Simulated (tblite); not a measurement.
**Run report: C4H8AlNS, geometry relaxation (part 1 of 2)**

System: C4H8AlNS.
Method: GFN2-xTB geometry optimisation, gas phase (tblite 0.8.0).

It belongs to a series of runs on one base structure; here: H on C replaced by CN.

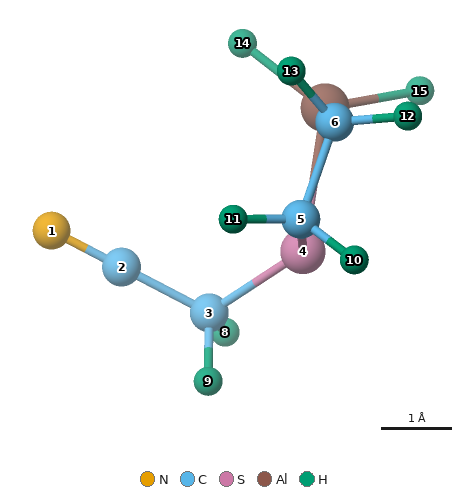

**Figure 1.** The structure as given in the input (ball-and-stick view, seen at an oblique angle; atoms are numbered from 1 in the order of the input). Sticks mark near contacts.

### Input
```
{"job": {"kind": "relax", "xc": "GFN2-xTB", "basis": "xTB"}, "charge": 0, "multiplicity": 1}
N      2.601300     1.616400     1.190900
C      2.333400     0.715500     0.538400
C      2.017100    -0.443100    -0.250900
S      0.305500    -0.764700    -0.450900
C     -0.709600     0.451500    -1.180700
C     -1.830300     0.323000    -0.180600
Al    -1.022600    -0.780200     1.270200
H      2.516200    -1.358800     0.155600
H      2.443800    -0.357100    -1.290100
H     -1.045600     0.084200    -2.181800
H     -0.320300     1.486200    -1.212000
H     -2.690700    -0.208500    -0.647200
H     -2.166200     1.334300     0.174900
H     -0.722500     0.093100     2.532500
H     -1.713800    -2.183800     1.510000
```

The first line tells a small driver script what to run in tblite; the rest is the geometry in Å.

Machine: 1 CPU thread, shared host.

Command:
```bash
OMP_NUM_THREADS=1 python <driver script> task.json out
```

### The program's output
```
step      E/eV     max force
  0    -538.01690    3.760
  1    -538.48973    2.275
  2    -538.72730    4.025
  3    -538.79823    5.921
  4    -538.98225    0.917
  5    -539.05487    0.730
  6    -539.14623    1.216
  7    -539.17556    0.737
  8    -539.21712    0.614
  9    -539.24210    0.810
 10    -539.27299    0.701
 11    -539.29030    0.392
 12    -539.30096    0.348
 13    -539.30904    0.321
 14    -539.31803    0.340
 15    -539.32891    0.373
 16    -539.34157    0.356
 17    -539.35433    0.377
 18    -539.36585    0.299
 19    -539.37589    0.245
 20    -539.38563    0.276
 21    -539.39455    0.341
 22    -539.40174    0.274
 23    -539.40722    0.190
 24    -539.41152    0.196
 25    -539.41541    0.250
 26    -539.41903    0.212
 27    -539.42229    0.143
 28    -539.42552    0.180
 29    -539.42930    0.240
 30    -539.43370    0.267
 31    -539.43762    0.178
 32    -539.44023    0.135
 33    -539.44200    0.111
 34    -539.44377    0.170
 35    -539.44581    0.170
 36    -539.44767    0.130
 37    -539.44893    0.096
 38    -539.44973    0.081
 39    -539.45045    0.103
 40    -539.45123    0.089
 41    -539.45192    0.091
 42    -539.45239    0.060
 43    -539.45275    0.049
 44    -539.45315    0.056
 45    -539.45366    0.079
 46    -539.45411    0.069
 47    -539.45440    0.034
 48    -539.45460    0.042
 49    -539.45487    0.054
 50    -539.45529    0.073
 51    -539.45581    0.074
 52    -539.45628    0.066
 53    -539.45667    0.068
 54    -539.45707    0.058
 55    -539.45758    0.077
 56    -539.45815    0.065
 57    -539.45860    0.055
 58    -539.45895    0.055
 59    -539.45932    0.054
 60    -539.45971    0.053
 61    -539.46003    0.039
 62    -539.46023    0.037
 63    -539.46038    0.030
 64    -539.46051    0.028
 65    -539.46062    0.026
 66    -539.46075    0.031
 67    -539.46090    0.038
 68    -539.46112    0.049
 69    -539.46143    0.060
 70    -539.46183    0.064
 71    -539.46230    0.072
 72    -539.46288    0.071
 73    -539.46362    0.079
 74    -539.46453    0.099
 75    -539.46556    0.113
 76    -539.46658    0.103
 77    -539.46744    0.065
 78    -539.46816    0.070
 79    -539.46876    0.084
 80    -539.46938    0.087
 81    -539.47028    0.095
 82    -539.47065    0.235
 83    -539.47186    0.193
 84    -539.47355    0.098
 85    -539.47500    0.109
 86    -539.47672    0.104
 87    -539.47866    0.145
 88    -539.48130    0.132
 89    -539.48231    0.380
 90    -539.48451    0.105
 91    -539.48557    0.075
 92    -539.48763    0.101
 93    -539.48897    0.099
 94    -539.49095    0.083
 95    -539.49239    0.090
 96    -539.49396    0.108
 97    -539.49589    0.111
 98    -539.49874    0.154
 99    -539.50105    0.140
100    -539.50337    0.125
101    -539.50478    0.145
102    -539.50686    0.164
103    -539.50873    0.124
104    -539.51033    0.210
105    -539.51209    0.226
106    -539.51400    0.270
107    -539.51473    0.360
108    -539.51725    0.293
109    -539.52106    0.323
110    -539.52533    0.208
111    -539.52766    0.368
112    -539.53186    0.225
113    -539.53500    0.153
114    -539.53768    0.203
115    -539.53998    0.167
116    -539.54147    0.332
117    -539.54275    0.102
118    -539.54383    0.089
119    -539.54478    0.083
120    -539.54625    0.088
121    -539.54715    0.107
122    -539.54832    0.160
123    -539.54960    0.119
124    -539.55120    0.121
125    -539.55256    0.075
126    -539.55341    0.050
127    -539.55372    0.034
128    -539.55389    0.033
129    -539.55410    0.043
130    -539.55440    0.065
131    -539.55482    0.073
132    -539.55546    0.076
133    -539.55643    0.076
134    -539.55788    0.105
135    -539.56013    0.123
136    -539.56368    0.191
137    -539.56932    0.260
138    -539.57032    0.397
139    -539.58047    0.441
140    -539.59116    0.244
141    -539.59592    0.549
142    -539.59884    0.395
143    -539.60455    0.185
144    -539.60476    0.479
145    -539.61073    0.387
146    -539.61372    0.144
147    -539.61607    0.180
148    -539.61830    0.218
149    -539.62024    0.158
150    -539.62304    0.181
151    -539.62670    0.176
152    -539.63160    0.178
153    -539.63611    0.198
154    -539.64007    0.171
155    -539.64226    0.743
156    -539.64432    0.534
157    -539.64908    0.132
158    -539.65143    0.191
159    -539.65461    0.131
160    -539.65572    0.157
161    -539.65752    0.096
162    -539.65886    0.205
163    -539.66013    0.132
164    -539.66174    0.074
165    -539.66325    0.073
166    -539.66461    0.080
167    -539.66611    0.078
168    -539.66762    0.133
169    -539.66889    0.131
170    -539.66975    0.116
171    -539.67039    0.126
172    -539.67096    0.105
173    -539.67157    0.119
174    -539.67204    0.098
175    -539.67236    0.101
176    -539.67259    0.081
177    -539.67280    0.075
178    -539.67302    0.049
179    -539.67323    0.053
180    -539.67340    0.032
181    -539.67354    0.029
182    -539.67370    0.030
183    -539.67385    0.030
184    -539.67397    0.018
185    -539.67402    0.016
186    -539.67405    0.021
187    -539.67408    0.013
188    -539.67410    0.016
189    -539.67413    0.015
190    -539.67415    0.015
191    -539.67417    0.019
192    -539.67419    0.014
193    -539.67420    0.014
194    -539.67420    0.005
```

### Trajectory as extended XYZ (Å, eV, eV/Å), 15 of the 195 frames kept, from step=0 to step=194
```
15
Properties=species:S:1:pos:R:3:forces:R:3 step=0 energy=-538.01690
N     2.6013    1.6164    1.1909   -0.1340  -0.1550  -0.2430
C     2.3334    0.7155    0.5384    0.1950   0.0080   0.2530
C     2.0171   -0.4431   -0.2509    2.7360  -0.0640  -1.2310
S     0.3055   -0.7647   -0.4509    1.4520  -2.4650  -0.9510
C    -0.7096    0.4515   -1.1807   -1.0010   1.4090  -1.1000
C    -1.8303    0.3230   -0.1806   -2.0210   0.7140   0.2970
Al   -1.0226   -0.7802    1.2702   -2.4570   0.0260   2.8460
H     2.5162   -1.3588    0.1556   -0.5030   0.5890   0.0720
H     2.4438   -0.3571   -1.2901   -0.0540   0.3030   0.6990
H    -1.0456    0.0842   -2.1818    0.6810   0.4940   0.4960
H    -0.3203    1.4862   -1.2120    0.1520  -0.6830  -0.2030
H    -2.6907   -0.2085   -0.6472    0.0370   0.6820   0.1020
H    -2.1662    1.3343    0.1749   -0.1540  -0.6740  -0.5530
H    -0.7225    0.0931    2.5325    0.5200  -0.2380  -0.2470
H    -1.7138   -2.1838    1.5100    0.5510   0.0550  -0.2340
15
Properties=species:S:1:pos:R:3:forces:R:3 step=14 energy=-539.31803
N     2.5406    1.6262    1.1694   -0.1820  -0.2030  -0.1830
C     2.3178    0.7130    0.5157    0.0660   0.1300   0.0880
C     2.1158   -0.4318   -0.3262    0.0730   0.0060   0.0300
S     0.3513   -0.9961   -0.5021   -0.0240   0.0380  -0.0760
C    -0.7601    0.3829   -1.0918    0.1940  -0.1660   0.0450
C    -1.9895    0.3952   -0.1654    0.0280   0.1000  -0.1820
Al   -1.2898   -0.7056    1.3844   -0.0410   0.0450   0.0890
H     2.5908   -1.3063    0.1354   -0.0580   0.1080  -0.0290
H     2.5825   -0.2637   -1.3070   -0.3250   0.0090   0.1000
H    -1.0034    0.1315   -2.1292    0.1320   0.0890   0.1310
H    -0.1729    1.3014   -1.0572   -0.0680  -0.0740   0.0320
H    -2.8338   -0.0637   -0.7058    0.0510  -0.0350   0.0340
H    -2.2996    1.4372   -0.0087    0.0480  -0.0010   0.0110
H    -0.5417    0.0028    2.5350    0.1350  -0.0040  -0.0510
H    -1.6124   -2.2150    1.5313   -0.0300  -0.0420  -0.0390
15
Properties=species:S:1:pos:R:3:forces:R:3 step=28 energy=-539.42552
N     2.3265    1.6652    1.1220   -0.1400  -0.0430   0.0020
C     2.1511    0.7173    0.5077    0.1470   0.1030   0.0130
C     2.0201   -0.4412   -0.3239    0.0050  -0.0410  -0.0270
S     0.3140   -1.1175   -0.4354   -0.0900  -0.0290  -0.1120
C    -0.6619    0.3321   -1.0159   -0.0090   0.0180  -0.0160
C    -1.9461    0.4228   -0.1774   -0.0100  -0.0520   0.1390
Al   -1.2832   -0.6714    1.4066   -0.0170   0.0000  -0.0400
H     2.6251   -1.2573    0.0718    0.0330  -0.0190   0.0200
H     2.3350   -0.2072   -1.3428    0.0470   0.0250  -0.0120
H    -0.8283    0.1865   -2.0830   -0.0430  -0.0160  -0.0470
H    -0.0270    1.2051   -0.8775    0.0140   0.0300   0.0590
H    -2.7644   -0.0846   -0.7182    0.0790   0.0140   0.0150
H    -2.2539    1.4753   -0.1069    0.0460  -0.0650  -0.0540
H    -0.3044   -0.0436    2.4350   -0.0210  -0.0310   0.0060
H    -1.7070   -2.1735    1.5161   -0.0400   0.1050   0.0530
15
Properties=species:S:1:pos:R:3:forces:R:3 step=42 energy=-539.45239
N     2.1329    1.6549    1.1213   -0.0070   0.0160   0.0140
C     2.0928    0.7050    0.4874   -0.0120  -0.0180  -0.0120
C     2.0328   -0.4545   -0.3539   -0.0080  -0.0040   0.0100
S     0.3218   -1.1374   -0.4984    0.0220   0.0000  -0.0100
C    -0.6341    0.3434   -1.0170    0.0140   0.0260  -0.0260
C    -1.9073    0.4177   -0.1630    0.0340   0.0250  -0.0340
Al   -1.2571   -0.6563    1.4240    0.0090   0.0140   0.0100
H     2.6479   -1.2579    0.0528   -0.0240  -0.0110   0.0210
H     2.3718   -0.2036   -1.3617   -0.0070  -0.0060  -0.0010
H    -0.8119    0.2546   -2.0902   -0.0200  -0.0340  -0.0060
H     0.0092    1.2039   -0.8364    0.0050   0.0000   0.0200
H    -2.7090   -0.1367   -0.6822    0.0120   0.0070   0.0110
H    -2.2364    1.4626   -0.1460   -0.0580   0.0030   0.0150
H    -0.2380   -0.0927    2.4442    0.0160  -0.0230  -0.0030
H    -1.8198   -2.0949    1.5972    0.0280   0.0060  -0.0080
15
Properties=species:S:1:pos:R:3:forces:R:3 step=55 energy=-539.45758
N     2.0755    1.6544    1.1241    0.0120  -0.0260  -0.0290
C     2.0608    0.7009    0.4937   -0.0290   0.0110   0.0170
C     2.0180   -0.4651   -0.3403    0.0310   0.0100   0.0010
S     0.3081   -1.1296   -0.5293    0.0030   0.0070  -0.0320
C    -0.6347    0.3655   -1.0343   -0.0030  -0.0270   0.0010
C    -1.8923    0.4376   -0.1608   -0.0230  -0.0150   0.0720
Al   -1.2194   -0.6358    1.4260   -0.0060  -0.0010  -0.0560
H     2.6069   -1.2738    0.0937   -0.0040   0.0000   0.0260
H     2.3939   -0.2297   -1.3392   -0.0080   0.0050   0.0140
H    -0.8379    0.2726   -2.1018    0.0130  -0.0100  -0.0370
H     0.0206    1.2178   -0.8652    0.0030   0.0290   0.0110
H    -2.6779   -0.1655   -0.6535   -0.0080   0.0210   0.0400
H    -2.2695    1.4670   -0.1646    0.0190  -0.0120  -0.0190
H    -0.1691   -0.1360    2.4457    0.0120   0.0180  -0.0060
H    -1.7876   -2.0724    1.5840   -0.0130  -0.0110  -0.0020
15
Properties=species:S:1:pos:R:3:forces:R:3 step=69 energy=-539.46143
N     2.0361    1.6711    1.1138   -0.0020   0.0440   0.0080
C     2.0215    0.7055    0.5031   -0.0070  -0.0300  -0.0140
C     2.0026   -0.4723   -0.3138   -0.0160  -0.0200  -0.0020
S     0.3005   -1.1290   -0.5854    0.0110   0.0110  -0.0100
C    -0.6452    0.3735   -1.0573   -0.0090   0.0260  -0.0020
C    -1.8768    0.4523   -0.1447    0.0150   0.0060  -0.0140
Al   -1.1776   -0.6373    1.4056    0.0330  -0.0110   0.0490
H     2.5542   -1.2827    0.1630    0.0160  -0.0030   0.0320
H     2.4357   -0.2565   -1.2926    0.0010   0.0110  -0.0200
H    -0.8718    0.2881   -2.1224   -0.0100  -0.0140   0.0200
H     0.0163    1.2253   -0.9000   -0.0060  -0.0180  -0.0090
H    -2.6721   -0.1767   -0.5886   -0.0110   0.0290  -0.0370
H    -2.2653    1.4758   -0.1657   -0.0030   0.0050  -0.0010
H    -0.0948   -0.1651    2.4057    0.0040  -0.0100  -0.0020
H    -1.7679   -2.0640    1.5573   -0.0170  -0.0270   0.0030
15
Properties=species:S:1:pos:R:3:forces:R:3 step=83 energy=-539.47186
N     1.8399    1.8181    0.9600   -0.0510  -0.1000  -0.0820
C     1.8573    0.7806    0.4775    0.0620   0.1230   0.0840
C     1.9404   -0.4825   -0.1950    0.0000   0.0860  -0.0100
S     0.3144   -1.1298   -0.7573   -0.1470  -0.0250   0.0080
C    -0.6714    0.3845   -1.1300    0.0100  -0.0540  -0.0100
C    -1.7989    0.4916   -0.0981   -0.0430   0.0250   0.0560
Al   -1.0482   -0.7289    1.3340   -0.0190   0.0330  -0.0560
H     2.3639   -1.2402    0.4614   -0.0320  -0.0620   0.1190
H     2.5724   -0.3845   -1.0751    0.0880   0.0600  -0.1610
H    -1.0204    0.2634   -2.1546    0.0000  -0.0330  -0.0730
H     0.0062    1.2328   -1.0893    0.0770   0.0250   0.0210
H    -2.6856   -0.0249   -0.5111    0.0120  -0.0310   0.0300
H    -2.1070    1.5386   -0.0062    0.0590   0.0370   0.0070
H     0.1719   -0.4184    2.2346    0.0230   0.0150   0.0880
H    -1.7394   -2.0924    1.5274   -0.0400  -0.0970  -0.0220
```

Run time: the GFN2-xTB geometry optimisation behind this (15 atoms in its input) took 2.4 s on one thread of Arm Neoverse N1, with a peak memory of 0.18 GiB. The machine was shared, so the time is rough.
